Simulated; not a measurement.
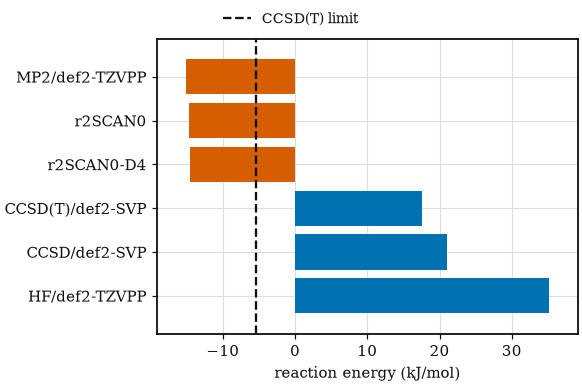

Electronic reaction energy of SiHF₃ (F[SiH](F)F) + Cl ([Cl]) [doublet] → SiF₃ (F[Si](F)F) [doublet] + HCl (Cl) (SMILES in brackets) at several levels (functionals in def2-TZVPP unless a basis is named), isolated molecules at PBE0-D4 triple-zeta geometries, minima by their frequencies, no zero-point or thermal terms. The line is frozen-core CCSD(T) at the basis limit (MP2 extrapolated from triple and quadruple zeta, plus CCSD(T) less MP2 in a smaller set). No dispersion term is added to r2SCAN0. The distance of MP2/def2-TZVPP, CCSD(T)/def2-SVP and CCSD/def2-SVP to the limit includes basis error. The limit lies 6.1 kJ/mol from CCSD(T)/def2-TZVPP, so the line itself is uncertain by a part of that.

Question: Which level comes closest to the line (CCSD(T) limit), and which misses most?

Answer: Closest r2SCAN0-D4 (−14.5 kJ/mol), against −5.5 kJ/mol; farthest HF/def2-TZVPP (35.1 kJ/mol).

Question: Give the values.

Answer:
```
           level  kJ/mol  less CCSD(T) limit
  MP2/def2-TZVPP   −15.1                −9.6
         r2SCAN0   −14.7                −9.3
      r2SCAN0-D4   −14.5                −9.1
CCSD(T)/def2-SVP    17.5                23.0
   CCSD/def2-SVP    21.1                26.5
   HF/def2-TZVPP    35.1                40.6
   CCSD(T) limit    −5.5                 0.0
```
